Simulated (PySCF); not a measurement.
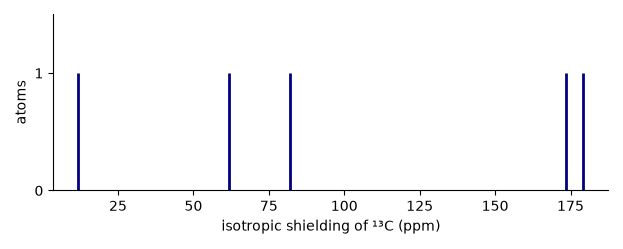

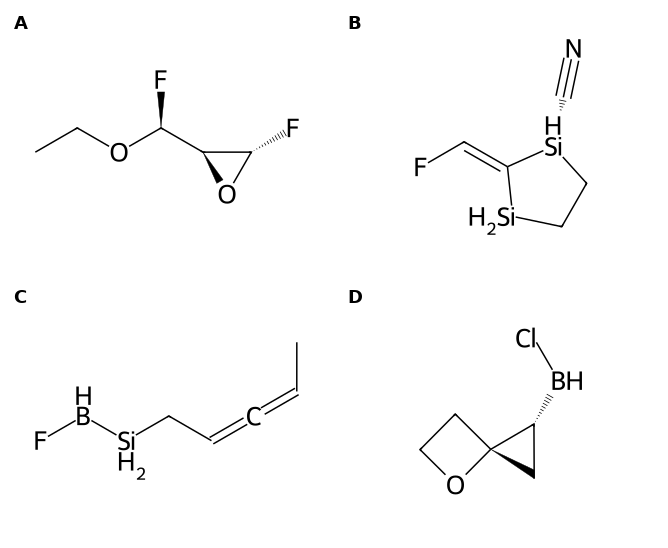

The sticks are computed shieldings of one of the molecules, for one fixed geometry (GFN2-xTB) with near-equal lines merged to their mean. Low shielding means a high chemical shift. Method: GIAO PBE0/pcSseg-1 NMR shielding, non-relativistic, gas phase (PySCF 2.14.0).

### Which molecule gives this pattern?

B, `N#C[Si@@H]1CC[SiH2]/C1=C\F`. Its 5 C atoms give lines at 11.9, 61.9, 82.1, 173.6, 179.2 ppm.

The geometry is semi-empirical. Around B, Si such bond lengths and angles can be off by a tenth of an ångström or more and by several degrees, and values that hang on the shape move with them.

Time and hardware: 4 timed runs behind this (PBE0/pcSseg-1 NMR shielding; inputs of 16 to 18 atoms) took 27 to 39 s of wall time each, on one thread of Arm Neoverse V2. The hosts were shared with other jobs.
